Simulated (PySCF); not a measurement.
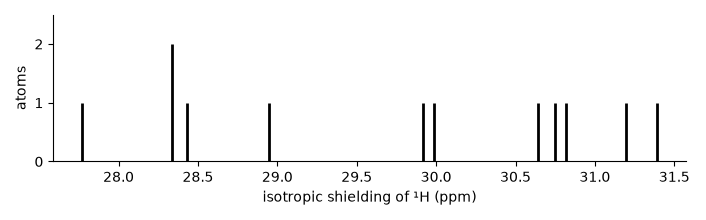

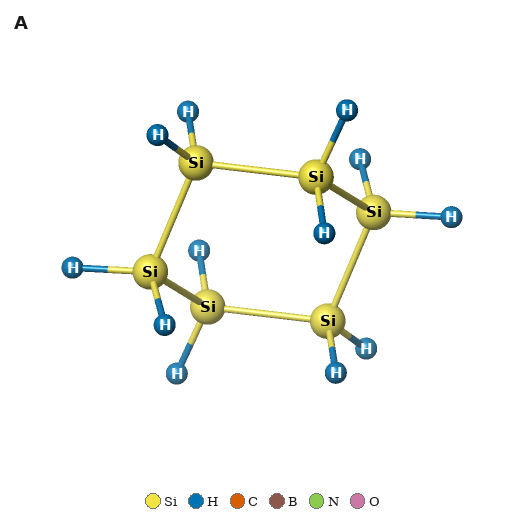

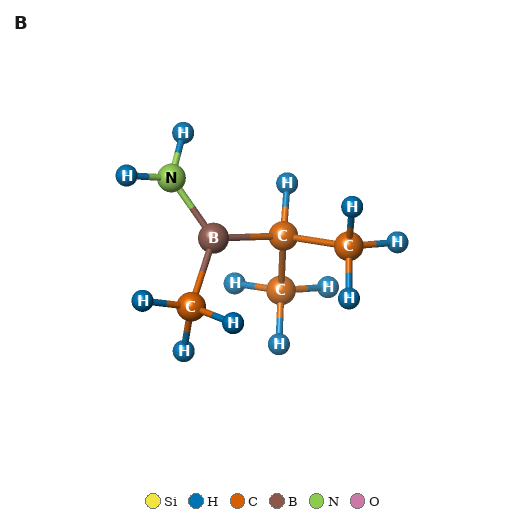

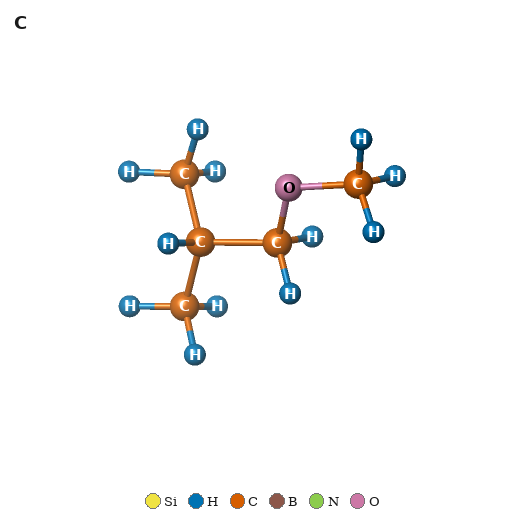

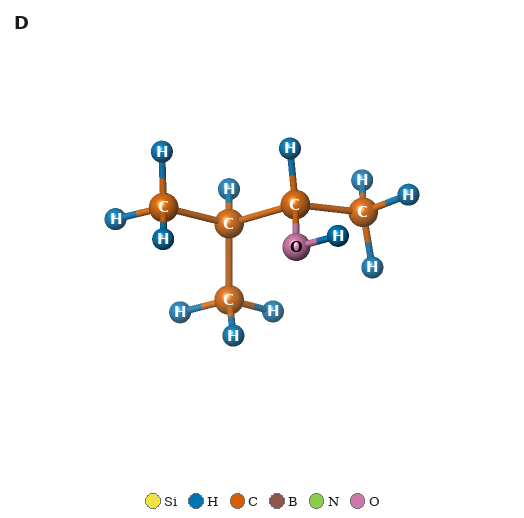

The sticks are computed shieldings of one of the molecules, for one fixed geometry (GFN2-xTB) with near-equal lines merged to their mean. Low shielding means a high chemical shift. Method: GIAO PBE0/pcSseg-1 NMR shielding, non-relativistic, gas phase (PySCF 2.14.0).

> Match the spectrum to a structure.

C, `COCC(C)C`. Its 12 H atoms give lines at 27.77, 28.34 (2 atoms), 28.43, 28.95, 29.92, 29.98, 30.64, 30.75, 30.82, 31.20, 31.39 ppm.

Timing: 4 timed runs behind this (PBE0/pcSseg-1 NMR shielding; inputs of 18 atoms) took 15 to 33 s of wall time each, on one thread (processor not recorded).
